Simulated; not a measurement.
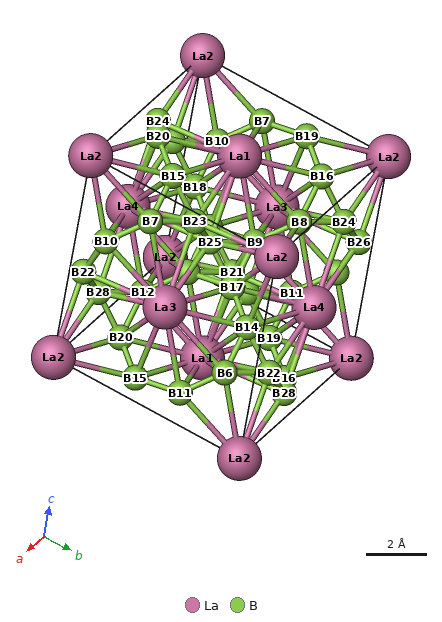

The input geometry (ball-and-stick view of the cell of the calculation, seen at an oblique angle; atoms are numbered from 1 in the order of the input). An atom can appear more than once, as a periodic image.

LaB$_{6}$: single-point calculation

LaB$_{6}$ (28 atoms in the cell), set up with DFT, PBE, plane waves, PAW.

The structure was built on a prototype by a generator; it need not be a known phase.

### Input file
```yaml
crystal:
  lattice:
    - [-4.1547903361, 4.1547903361, 4.1547903361]
    - [4.1547903361, -4.1547903361, 4.1547903361]
    - [4.1547903361, 4.1547903361, -4.1547903361]
  atoms:
    - { symbol: La, position: [0.5, 0.5, 0.0] }
    - { symbol: La, position: [0.0, 0.0, 0.0] }
    - { symbol: La, position: [0.0, 0.5, 0.5] }
    - { symbol: La, position: [0.5, 0.0, 0.5] }
    - { symbol: B, position: [0.5, 0.349912235, 0.349912235] }
    - { symbol: B, position: [0.0, 0.849912235, 0.349912235] }
    - { symbol: B, position: [0.0, 0.349912235, 0.849912235] }
    - { symbol: B, position: [0.5, 0.849912235, 0.849912235] }
    - { symbol: B, position: [0.5, 0.650087765, 0.650087765] }
    - { symbol: B, position: [0.0, 0.150087765, 0.650087765] }
    - { symbol: B, position: [0.0, 0.650087765, 0.150087765] }
    - { symbol: B, position: [0.5, 0.150087765, 0.150087765] }
    - { symbol: B, position: [0.349912235, 0.349912235, 0.5] }
    - { symbol: B, position: [0.849912235, 0.849912235, 0.5] }
    - { symbol: B, position: [0.849912235, 0.349912235, 0.0] }
    - { symbol: B, position: [0.349912235, 0.849912235, 0.0] }
    - { symbol: B, position: [0.650087765, 0.650087765, 0.5] }
    - { symbol: B, position: [0.150087765, 0.150087765, 0.5] }
    - { symbol: B, position: [0.150087765, 0.650087765, 0.0] }
    - { symbol: B, position: [0.650087765, 0.150087765, 0.0] }
    - { symbol: B, position: [0.349912235, 0.5, 0.349912235] }
    - { symbol: B, position: [0.849912235, 0.0, 0.349912235] }
    - { symbol: B, position: [0.849912235, 0.5, 0.849912235] }
    - { symbol: B, position: [0.349912235, 0.0, 0.849912235] }
    - { symbol: B, position: [0.650087765, 0.5, 0.650087765] }
    - { symbol: B, position: [0.150087765, 0.0, 0.650087765] }
    - { symbol: B, position: [0.150087765, 0.5, 0.150087765] }
    - { symbol: B, position: [0.650087765, 0.0, 0.150087765] }
basis:
  ecutwfc: "520 ev"
  xc_grid: 2
kpoints:
  mp_grid: { grid: [4, 4, 4], shift: [0.5, 0.5, 0.5] }
hamiltonian:
  xc: pbe
scf:
  occupations: { method: gaussian, width: 0.05 }
  max_iter: 75
output:
  forces: true
  eigenvalues: true
  stress: true
```

Run as:
```bash
dft run input.yaml --threads 8 --pin off --max-ram 14336MiB --backend cpu --events-out ev --progress --plain --runs-dir out
```

### The program's output
```
Error: YAML parse error: error: line 36 column 12: unknown unit factor `ev` — a unit is read by its exact case: `eV` is a unit here, `ev` is not
  --> <input>:36:12
   |
34 |     - { symbol: B, position: [0.650087765, 0.0, 0.150087765] }
35 | basis:
36 |   ecutwfc: "520 ev"
   |            ^ unknown unit factor `ev` — a unit is read by its exact case: `eV` is a unit here, `ev` is not
37 |   xc_grid: 2
38 | kpoints:
   |
```

### Outcome

| quantity | value |
| --- | --- |
| outcome | refused by the program |
| space group (tolerance 0.01 Å) | Pm-3m (221) |
| hardware | 8 threads of Arm Neoverse V1, 24 GiB of memory available, shared host |

### What went wrong

This input holds a deliberate fault: a cutoff in the wrong unit (`basis.ecutwfc`). The program refused the input: “YAML parse error: error: line 36 column 12: unknown unit factor `ev` — a unit is read by its exact case: `eV` is a unit here, `ev` is not --> <input>:36:12 | 34 | - { symbol: B, position: [0.650087765, 0.0, 0.150087765] } 35 | basis: 36 | ecutwfc: "520 ev" | ^ unknown unit factor `ev` — a unit is read by its exact …”

Time and hardware: the run behind this (28 atoms in its input) lasted 0.02 s of wall time on 8 threads of Arm Neoverse V1. The machine was shared with other jobs. The program was a development build.
